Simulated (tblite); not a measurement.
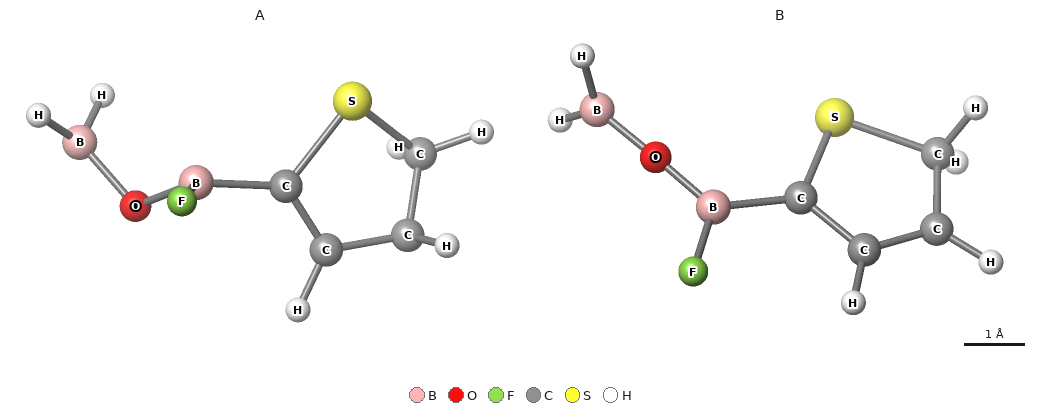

Two geometries of C$_{4}$H$_{6}$B$_{2}$FOS (multiplicity 2), drawn at one scale. One is the start of a relaxation, the other its converged end. Style: ball-and-stick. Shown from a free direction.

Level of theory: GFN2-xTB geometry optimisation, gas phase (tblite). 

> Which of the two is the end point?

Structure B is the relaxed one. Over 121 geometry steps the energy falls by 3.667 eV. The F atom moves most after the best rigid fit: 1.56 Å. Largest moves by element: F 1.56 Å, S 1.27 Å, H 1.14 Å, O 0.86 Å, B 0.63 Å, C 0.49 Å. Among the contacts that change: B–O 1.460 → 1.300 Å, B–O 1.434 → 1.315 Å, B–F 1.453 → 1.356 Å, C–C 1.447 → 1.352 Å. Among the angles between lasting bonds that change: B–O–B 113.8° → 178.3°, C–C–H 108.0° → 125.4°, C–C–H 110.1° → 120.0°. Cost: 0.78 s on 1 thread of Arm Neoverse V2, on a shared host.
